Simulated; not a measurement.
C₂H₆Ga: geometry relaxation

C₂H₆Ga, multiplicity 2, computed with wB97X-V/def2-SVP, UKS.

Figures and captions count atoms from 1; the log counts them from 0 in places.

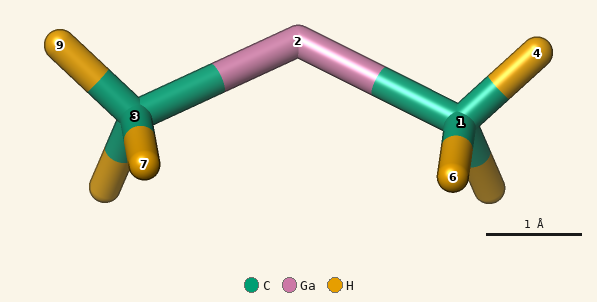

Fig. 1: The starting structure (stick view, seen at a tilt; atoms are numbered from 1 in the order of the input). Sticks mark near contacts. Bond lengths as drawn: C–Ga 1.98 Å and C–H 1.09 to 1.10 Å.

**Input file**
```yaml
crystal:
  periodic: [false, false, false]
  atoms:
    - {symbol: C, position_ang: [-0.386610, 1.662740, -0.990030]}
    - {symbol: Ga, position_ang: [0.030950, -0.015220, -0.033330]}
    - {symbol: C, position_ang: [-0.984810, -1.662120, -0.433110]}
    - {symbol: H, position_ang: [0.495980, 2.295540, -1.105570]}
    - {symbol: H, position_ang: [-1.118900, 2.235600, -0.410630]}
    - {symbol: H, position_ang: [-0.822360, 1.479540, -1.974110]}
    - {symbol: H, position_ang: [-1.317660, -1.695390, -1.472580]}
    - {symbol: H, position_ang: [-1.882270, -1.692900, 0.194460]}
    - {symbol: H, position_ang: [-0.407960, -2.563490, -0.216480]}
basis:
  gaussian:
    orbitals: def2-SVP
total_charge: 0
magnetization:
  spin_polarized: true
  initial_magnetization: 1
relax: {}
hamiltonian:
  xc: {name: wB97X-V}
```

Launched with:
```bash
dft run input.yaml --threads 8 --pin off --max-ram 17400MiB --events-out events.jsonl --progress --plain --runs-dir runs
```

**What the program printed**
```
The last accepted step is kept in runs//last_step.txt (removed where the run ends without a failure and the disk answers)
Functional definition: wB97X-V
  name "wB97X-V"
  parameter omega = 0.3/bohr
  parameter cx = 0.167
  parameter cx1 = 0.603
  parameter cx2 = 1.194
  parameter css0 = 0.556
  parameter css1 = -0.257
  parameter cos0 = 1.219
  parameter cos1 = -1.850
  parameter b = 6.0
  parameter c = 0.01
  exchange = spin_sum(e_x_unif_sr(omega)*poly(b97_u_x, 1 - cx, cx1, cx2)) + cx*exact_x_sr(omega) + exact_x_lr(omega)
  correlation = spin_sum(e_c_pw_same_spin*poly(b97_u_same, css0, css1))
      + integral(e_c_pw_opposite_spin*poly(b97_u_opposite, cos0, cos1)) + vv10(b, c)
992 factors; integrals over basis functions are off by at most 3.2e-4 eV
304 factors; integrals over basis functions are off by at most 8.4e-7 eV
mean field evaluation 1: about -54530.1304 eV, gradient 3.2e1 eV
mean field evaluation 2: about -54532.3121 eV, gradient 2.5e1 eV
mean field evaluation 4: about -54535.0153 eV, gradient 1.3e0 eV
mean field evaluation 8: about -54535.0456 eV, gradient 3.2e-2 eV
mean field evaluation 16: about -54535.0457 eV, gradient 1.0e-4 eV
mean field -54535.04566035 eV, -2004.1259628363 hartree, gradient 3.8e-5 eV, S^2 0.752179; 0 other end points of the search recorded, 0 dependent functions left out
the calculation of the forces begins
reference -54535.04565967 eV, -2004.1259628114 hartree; 25, 24 occupied and 65, 66 virtual orbitals, 992 factors
relax step   1: F+E_penalty+E_count = -54535.04566035 eV  Δ(F+E_penalty+E_count) = +0.000e0 eV  max|allowed force component| = 4.211e-1 eV/Å  Δτ_max = 0.0000 Å  (32 SCF iters, accepted)
these checks for a lower state are left out or cut short: starts, cluster_reference, orbital_swaps, neighbouring_geometries, increment
992 factors; integrals over basis functions are off by at most 3.4e-4 eV
304 factors; integrals over basis functions are off by at most 8.5e-7 eV
mean field -54535.06255357 eV, -2004.1265836508 hartree, gradient 4.5e-5 eV, S^2 0.752309; 0 other end points of the search recorded, 0 dependent functions left out
[... from here on the field's lines of each further geometry are left out, up to the last ...]
relax step   2: F+E_penalty+E_count = -54535.06255357 eV  Δ(F+E_penalty+E_count) = -1.689e-2 eV  max|allowed force component| = 1.183e-1 eV/Å  Δτ_max = 0.0281 Å  (33 SCF iters, accepted)
relax step   3: F+E_penalty+E_count = -54535.06449115 eV  Δ(F+E_penalty+E_count) = -1.938e-3 eV  max|allowed force component| = 2.781e-2 eV/Å  Δτ_max = 0.0191 Å  (35 SCF iters, accepted)
relax step   4: F+E_penalty+E_count = -54535.06486030 eV  Δ(F+E_penalty+E_count) = -3.692e-4 eV  max|allowed force component| = 1.558e-2 eV/Å  Δτ_max = 0.0126 Å  (32 SCF iters, accepted)
relax step   5: F+E_penalty+E_count = -54535.06606221 eV  Δ(F+E_penalty+E_count) = -1.202e-3 eV  max|allowed force component| = 6.377e-2 eV/Å  Δτ_max = 0.0777 Å  (37 SCF iters, accepted)
relax step   6: F+E_penalty+E_count = -54535.06699966 eV  Δ(F+E_penalty+E_count) = -9.375e-4 eV  max|allowed force component| = 8.146e-2 eV/Å  Δτ_max = 0.0564 Å  (37 SCF iters, accepted)
relax step   7: F+E_penalty+E_count = -54535.06817879 eV  Δ(F+E_penalty+E_count) = -1.179e-3 eV  max|allowed force component| = 7.909e-2 eV/Å  Δτ_max = 0.0740 Å  (36 SCF iters, accepted)
relax step   8: F+E_penalty+E_count = -54535.06911021 eV  Δ(F+E_penalty+E_count) = -9.314e-4 eV  max|allowed force component| = 5.887e-2 eV/Å  Δτ_max = 0.0412 Å  (33 SCF iters, accepted)
relax step   9: F+E_penalty+E_count = -54535.06997034 eV  Δ(F+E_penalty+E_count) = -8.601e-4 eV  max|allowed force component| = 3.156e-2 eV/Å  Δτ_max = 0.0694 Å  (37 SCF iters, accepted)
relax step  10: F+E_penalty+E_count = -54535.06980241 eV  Δ(F+E_penalty+E_count) = +1.679e-4 eV  max|allowed force component| = 7.672e-2 eV/Å  Δτ_max = 0.0963 Å  (37 SCF iters, rejected (line search))
relax step  11: F+E_penalty+E_count = -54535.07039223 eV  Δ(F+E_penalty+E_count) = -4.219e-4 eV  max|allowed force component| = 1.884e-2 eV/Å  Δτ_max = 0.0470 Å  (36 SCF iters, accepted)
relax step  12: F+E_penalty+E_count = -54535.07047406 eV  Δ(F+E_penalty+E_count) = -8.184e-5 eV  max|allowed force component| = 1.054e-2 eV/Å  Δτ_max = 0.0265 Å  (32 SCF iters, accepted)
the calculation of the forces begins
reference -54535.07049682 eV, -2004.1268755597 hartree; 25, 24 occupied and 65, 66 virtual orbitals, 992 factors
relax step  13: F+E_penalty+E_count = -54535.07049754 eV  Δ(F+E_penalty+E_count) = -2.347e-5 eV  max|allowed force component| = 3.877e-3 eV/Å  Δτ_max = 0.0095 Å  (31 SCF iters, accepted)
992 factors; integrals over basis functions are off by at most 3.6e-4 eV
304 factors; integrals over basis functions are off by at most 8.2e-7 eV
mean field evaluation 96: about -54530.2711 eV, gradient 3.1e1 eV
```

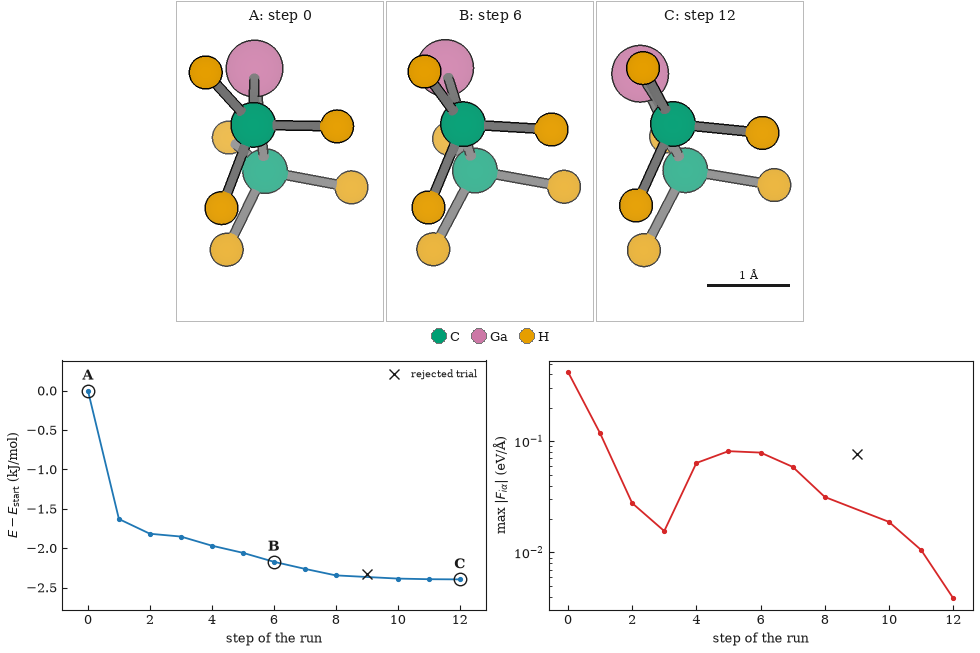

Fig. 2: Frames of the relaxation (ball-and-stick view, seen at an oblique angle) above the curves, on which the letters mark them (the first geometry is step 0 here and step 1 in the log).

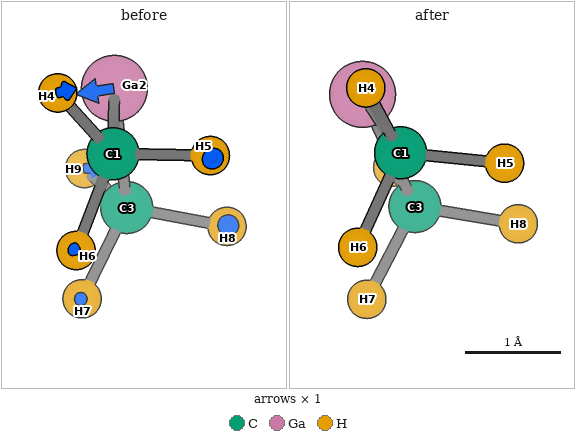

Fig. 3: Before (left) and after (right) the relaxation, at one scale (ball-and-stick view, seen at an oblique angle). The blue arrows give the displacements, at true length. The atom that moves furthest after the best rigid fit is Ga2 (0.42 Å). Largest moves by element: Ga 0.42 Å, H 0.30 Å, C 0.01 Å. Distances before and after: C1–Ga2 1.976 → 1.995 Å, C3–H7 1.092 → 1.105 Å, C1–H5 1.096 → 1.105 Å, C3–H8 1.096 → 1.105 Å. Among the angles that change: Ga2–C1–H6 112.2° → 109.2°, C1–Ga2–C3 120.1° → 117.8°. After 12 geometry steps the energy has fallen by 2.40 kJ/mol. The largest force component goes from 0.42 to 0.0039 eV/Å. The line search rejected the trial step at point 9 (counted from 0) and went back. (Atoms are counted from 1 in the order of the input.)

```
mean field -54535.07049754 eV, -2004.1268755860 hartree, gradient 2.4e-5 eV, S^2 0.752516; 1 other end points of the search recorded, 0 dependent functions left out
the calculation of the forces begins
reference -54535.07049682 eV, -2004.1268755597 hartree; 25, 24 occupied and 65, 66 virtual orbitals, 992 factors
Total energy: -54535.07049682 eV, -2004.1268755597 hartree
Atom 0 at    -0.376963     1.659349    -0.984433 Å, force     0.000966    -0.001190    -0.000265 eV/Å
Atom 1 at     0.283683    -0.114228    -0.353011 Å, force     0.001452    -0.000075    -0.000631 eV/Å
Atom 2 at    -0.978811    -1.657493    -0.424298 Å, force     0.002057    -0.000064    -0.002022 eV/Å
Atom 3 at     0.384800     2.452163    -0.951242 Å, force     0.002019     0.001754    -0.000530 eV/Å
Atom 4 at    -1.232925     1.966678    -0.356780 Å, force    -0.003445     0.001415     0.000920 eV/Å
Atom 5 at    -0.743834     1.562198    -2.022154 Å, force     0.000123     0.000344    -0.000150 eV/Å
Atom 6 at    -1.295162    -1.815338    -1.471291 Å, force    -0.000348    -0.000079     0.000051 eV/Å
Atom 7 at    -1.882522    -1.413176     0.162519 Å, force    -0.003877     0.000491     0.001950 eV/Å
Atom 8 at    -0.551906    -2.595853    -0.040690 Å, force     0.001052    -0.002595     0.000676 eV/Å
Dipole moment:    -0.113725     0.013624    -0.041416 e Å
```

**Trajectory as extended XYZ (Å, eV, eV/Å), 13 frames, from step=1 to step=13**
```
9
Properties=species:S:1:pos:R:3:forces:R:3 step=1 energy=-54535.04566
C    -0.3866    1.6627   -0.9900    0.0781   0.0340   0.1017
Ga    0.0309   -0.0152   -0.0333    0.1225  -0.0004   0.1148
C    -0.9848   -1.6621   -0.4331    0.0639  -0.0264   0.1093
H     0.4960    2.2955   -1.1056    0.2613   0.1982  -0.0390
H    -1.1189    2.2356   -0.4106   -0.2149   0.1537   0.2217
H    -0.8224    1.4795   -1.9741   -0.1427  -0.1435  -0.3827
H    -1.3177   -1.6954   -1.4726   -0.0732   0.0397  -0.4211
H    -1.8823   -1.6929    0.1945   -0.2588   0.0249   0.2336
H    -0.4080   -2.5635   -0.2165    0.1639  -0.2802   0.0617
9
Properties=species:S:1:pos:R:3:forces:R:3 step=2 energy=-54535.06255
C    -0.3823    1.6766   -0.9911   -0.0193   0.0326  -0.0029
Ga    0.0346   -0.0166   -0.0377    0.1183  -0.0063   0.0885
C    -0.9854   -1.6764   -0.4294   -0.0311  -0.0235   0.0061
H     0.4995    2.3219   -1.1109    0.0608   0.0255  -0.0028
H    -1.1242    2.2416   -0.4019   -0.0545   0.0297   0.0447
H    -0.8198    1.4753   -1.9812   -0.0345  -0.0198  -0.0941
H    -1.3124   -1.6958   -1.4807   -0.0230  -0.0032  -0.0983
H    -1.8887   -1.6919    0.2036   -0.0628   0.0089   0.0448
H    -0.4150   -2.5903   -0.2121    0.0461  -0.0439   0.0140
9
Properties=species:S:1:pos:R:3:forces:R:3 step=3 energy=-54535.06449
C    -0.3836    1.6749   -0.9913   -0.0084   0.0278  -0.0011
Ga    0.0529   -0.0191   -0.0327    0.0076  -0.0042  -0.0170
C    -0.9858   -1.6746   -0.4303   -0.0185  -0.0223   0.0081
H     0.4967    2.3260   -1.1116   -0.0143  -0.0024  -0.0010
H    -1.1308    2.2336   -0.3979    0.0084  -0.0096  -0.0132
H    -0.8212    1.4683   -1.9842    0.0123  -0.0038   0.0221
H    -1.3099   -1.6912   -1.4863    0.0127   0.0063   0.0209
H    -1.8923   -1.6804    0.2032    0.0125   0.0014  -0.0150
H    -0.4197   -2.5932   -0.2103   -0.0123   0.0068  -0.0039
9
Properties=species:S:1:pos:R:3:forces:R:3 step=4 energy=-54535.06486
C    -0.3829    1.6753   -0.9907   -0.0041   0.0094   0.0060
Ga    0.0627   -0.0221   -0.0400    0.0069  -0.0040  -0.0156
C    -0.9853   -1.6750   -0.4297   -0.0082  -0.0046   0.0102
H     0.4922    2.3334   -1.1103   -0.0108  -0.0075   0.0017
H    -1.1344    2.2266   -0.3961    0.0037  -0.0092  -0.0100
H    -0.8192    1.4668   -1.9835    0.0064   0.0007   0.0114
H    -1.3068   -1.6915   -1.4861    0.0058   0.0011   0.0116
H    -1.8932   -1.6719    0.2014    0.0072   0.0031  -0.0126
H    -0.4267   -2.5973   -0.2063   -0.0069   0.0110  -0.0027
9
Properties=species:S:1:pos:R:3:forces:R:3 step=5 energy=-54535.06606
C    -0.3814    1.6707   -0.9879    0.0319  -0.0026   0.0585
Ga    0.1237   -0.0406   -0.0845   -0.0282  -0.0003  -0.0299
C    -0.9821   -1.6707   -0.4285    0.0245   0.0134   0.0638
H     0.4653    2.3677   -1.0965   -0.0283  -0.0355   0.0084
H    -1.1574    2.1766   -0.3836    0.0143  -0.0241  -0.0182
H    -0.8087    1.4607   -1.9833   -0.0130   0.0084  -0.0253
H    -1.2917   -1.6952   -1.4875   -0.0140  -0.0120  -0.0211
H    -1.8972   -1.6140    0.1908    0.0250   0.0067  -0.0270
H    -0.4642   -2.6110   -0.1804   -0.0122   0.0459  -0.0092
9
Properties=species:S:1:pos:R:3:forces:R:3 step=6 energy=-54535.06700
C    -0.3804    1.6678   -0.9872    0.0327   0.0149   0.0720
Ga    0.1608   -0.0540   -0.1247   -0.0382   0.0013  -0.0310
C    -0.9804   -1.6681   -0.4284    0.0161   0.0040   0.0815
H     0.4488    2.3885   -1.0785   -0.0419  -0.0487   0.0079
H    -1.1722    2.1390   -0.3739    0.0315  -0.0337  -0.0326
H    -0.8004    1.4693   -1.9882   -0.0128   0.0097  -0.0228
H    -1.2860   -1.7102   -1.4883   -0.0139  -0.0127  -0.0166
H    -1.8977   -1.5730    0.1842    0.0459   0.0030  -0.0418
H    -0.4862   -2.6150   -0.1564   -0.0195   0.0622  -0.0165
9
Properties=species:S:1:pos:R:3:forces:R:3 step=7 energy=-54535.06818
C    -0.3790    1.6645   -0.9871    0.0114   0.0509   0.0701
Ga    0.2031   -0.0713   -0.1830   -0.0433   0.0017  -0.0323
C    -0.9790   -1.6650   -0.4285   -0.0138  -0.0175   0.0791
H     0.4295    2.4120   -1.0484   -0.0586  -0.0612   0.0060
H    -1.1902    2.0888   -0.3625    0.0634  -0.0442  -0.0597
H    -0.7879    1.4907   -1.9984   -0.0023   0.0072   0.0074
H    -1.2839   -1.7386   -1.4879   -0.0034  -0.0034   0.0146
H    -1.8962   -1.5220    0.1769    0.0752  -0.0072  -0.0617
H    -0.5099   -2.6148   -0.1224   -0.0287   0.0737  -0.0234
9
Properties=species:S:1:pos:R:3:forces:R:3 step=8 energy=-54535.06911
C    -0.3785    1.6623   -0.9870    0.0079   0.0435   0.0542
Ga    0.2239   -0.0807   -0.2173   -0.0377   0.0011  -0.0296
C    -0.9785   -1.6626   -0.4284   -0.0105  -0.0154   0.0589
H     0.4186    2.4221   -1.0289   -0.0409  -0.0432   0.0015
H    -1.1993    2.0599   -0.3586    0.0467  -0.0318  -0.0461
H    -0.7801    1.5048   -2.0040    0.0003   0.0013   0.0100
H    -1.2851   -1.7554   -1.4860    0.0008   0.0020   0.0140
H    -1.8933   -1.4950    0.1727    0.0527  -0.0058  -0.0449
H    -0.5214   -2.6111   -0.1038   -0.0192   0.0483  -0.0179
9
Properties=species:S:1:pos:R:3:forces:R:3 step=9 energy=-54535.06997
C    -0.3764    1.6641   -0.9863   -0.0251   0.0067   0.0154
Ga    0.2494   -0.0958   -0.2801    0.0076  -0.0033  -0.0042
C    -0.9787   -1.6636   -0.4260   -0.0195   0.0163   0.0020
H     0.4041    2.4407   -0.9954   -0.0159  -0.0297   0.0037
H    -1.2131    2.0192   -0.3551    0.0280  -0.0120  -0.0316
H    -0.7644    1.5335   -2.0130    0.0034   0.0069   0.0195
H    -1.2883   -1.7871   -1.4800    0.0010   0.0006   0.0209
H    -1.8894   -1.4587    0.1674    0.0200  -0.0081  -0.0212
H    -0.5370   -2.6079   -0.0729    0.0005   0.0227  -0.0046
9
Properties=species:S:1:pos:R:3:forces:R:3 step=10 energy=-54535.06980 accepted=F
C    -0.3774    1.6539   -0.9835   -0.0063   0.0348   0.0126
Ga    0.3012   -0.1182   -0.3581   -0.0767   0.0062  -0.0301
C    -0.9779   -1.6520   -0.4252    0.0062  -0.0056  -0.0098
H     0.3778    2.4550   -0.9494   -0.0377  -0.0276  -0.0030
H    -1.2367    1.9503   -0.3509    0.0605  -0.0196  -0.0466
H    -0.7460    1.5569   -2.0224    0.0180  -0.0002   0.0536
H    -1.2919   -1.8135   -1.4739    0.0156   0.0140   0.0458
H    -1.8824   -1.3956    0.1575    0.0333  -0.0072  -0.0198
H    -0.5603   -2.5926   -0.0355   -0.0129   0.0052  -0.0028
9
Properties=species:S:1:pos:R:3:forces:R:3 step=11 energy=-54535.07039
C    -0.3771    1.6598   -0.9848   -0.0065   0.0188   0.0073
Ga    0.2713   -0.1066   -0.3202   -0.0005  -0.0004  -0.0042
C    -0.9784   -1.6586   -0.4256   -0.0085  -0.0061   0.0049
H     0.3925    2.4465   -0.9718   -0.0139  -0.0157  -0.0003
H    -1.2243    1.9880   -0.3541    0.0173  -0.0076  -0.0185
H    -0.7546    1.5469   -2.0175    0.0030   0.0022   0.0139
H    -1.2904   -1.8016   -1.4763    0.0016   0.0022   0.0135
H    -1.8859   -1.4299    0.1631    0.0118  -0.0046  -0.0122
H    -0.5466   -2.6002   -0.0542   -0.0043   0.0112  -0.0045
9
Properties=species:S:1:pos:R:3:forces:R:3 step=12 energy=-54535.07047
C    -0.3770    1.6594   -0.9844   -0.0010   0.0048   0.0048
Ga    0.2820   -0.1124   -0.3438   -0.0105   0.0001  -0.0055
C    -0.9786   -1.6577   -0.4247    0.0002   0.0013   0.0020
H     0.3864    2.4513   -0.9578   -0.0047  -0.0068  -0.0003
H    -1.2303    1.9722   -0.3551    0.0075  -0.0038  -0.0077
H    -0.7478    1.5574   -2.0205    0.0022   0.0001   0.0068
H    -1.2930   -1.8117   -1.4731    0.0015   0.0018   0.0058
H    -1.8839   -1.4168    0.1617    0.0053  -0.0010  -0.0046
H    -0.5516   -2.5974   -0.0438   -0.0004   0.0035  -0.0013
9
Properties=species:S:1:pos:R:3:forces:R:3 step=13 energy=-54535.07050
C    -0.3770    1.6593   -0.9844    0.0010  -0.0012  -0.0003
Ga    0.2837   -0.1142   -0.3530    0.0015  -0.0001  -0.0006
C    -0.9788   -1.6575   -0.4243    0.0021  -0.0001  -0.0020
H     0.3848    2.4522   -0.9512    0.0020   0.0018  -0.0005
H    -1.2329    1.9667   -0.3568   -0.0034   0.0014   0.0009
H    -0.7438    1.5622   -2.0222    0.0001   0.0003  -0.0001
H    -1.2952   -1.8153   -1.4713   -0.0003  -0.0001   0.0001
H    -1.8825   -1.4132    0.1625   -0.0039   0.0005   0.0019
H    -0.5519   -2.5959   -0.0407    0.0011  -0.0026   0.0007
```

**Results in brief**

- outcome: converged
- total energy: −2004.126876 hartree
- basis functions: 90
- largest force: 0.004 eV/Å
- ⟨S²⟩: 0.753
- SCF solution under orbital rotations: stable
- dipole moment: 0.59 D
- hardware: 8 threads of AMD EPYC (Zen 5), 32 GiB of memory available, shared host
- wall time: 15 s (CPU time 1.7 min)
- peak memory: 0.43 GiB
